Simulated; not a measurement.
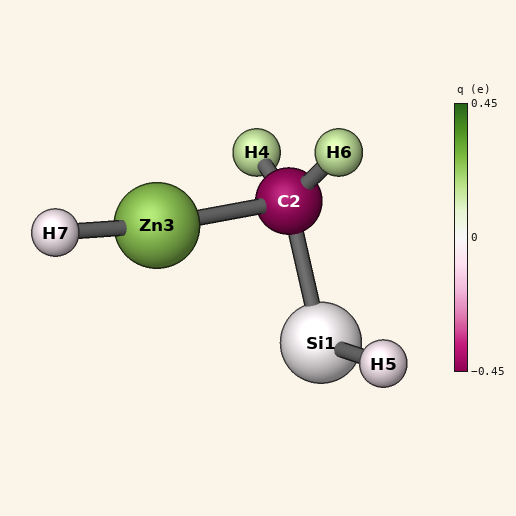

Atoms are coloured by their Mulliken charges. The computed structure is the end point of a PBE0-D4/def2-TZVP optimisation. No frequency run is at hand to confirm it as a minimum. Level of theory: RKS PBE0-D4/def2-TZVP.

Give the Mulliken charges atom by atom.

```
atom  value (e)
 Si1      −0.02
  C2      −0.42
 Zn3       0.24
  H4       0.14
  H5      −0.05
  H6       0.15
  H7      −0.05
```

Mulliken values depend strongly on the basis set and can even reverse the polarity of a bond.

The PBE0-D4/def2-TZVP run behind this (7 atoms in its input) needed 17 s (wall time) on 2 threads of Intel Xeon Platinum 8488C. The host was shared, so the time is rough. The program was a development build.
